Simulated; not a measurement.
```xyz
8
charge 0, multiplicity 1
C    -0.3076   -0.8240    0.3582
Si   -1.5152    0.1193   -0.7399
C     1.0185   -0.6683    0.3801
S    -0.5885    2.0248   -0.5044
H    -1.3619    2.6642   -1.3986
H     1.5098    0.1368   -0.1598
H     1.6721   -1.3456    0.9244
H    -0.7143   -1.6835    0.8942
```

Work out the structure from the coordinates.

The molecule is C2H4SSi. This geometry has C1 symmetry. Coordination: 2 C trigonal planar; 1 Si bent; 1 S bent.

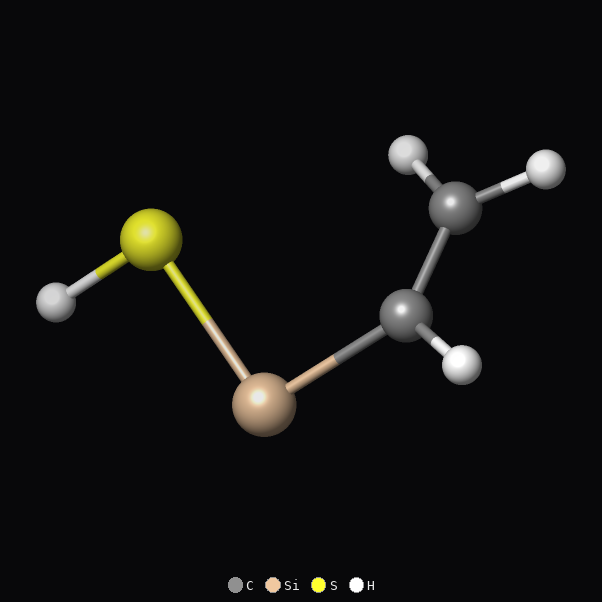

(Drawn from a calculation with the program.)

The PBE0-D4/def2-TZVPP run behind this (8 atoms in its input) took 3.4 s of wall time on 2 threads of Arm Neoverse V1. The host was shared, and the program was a development build.
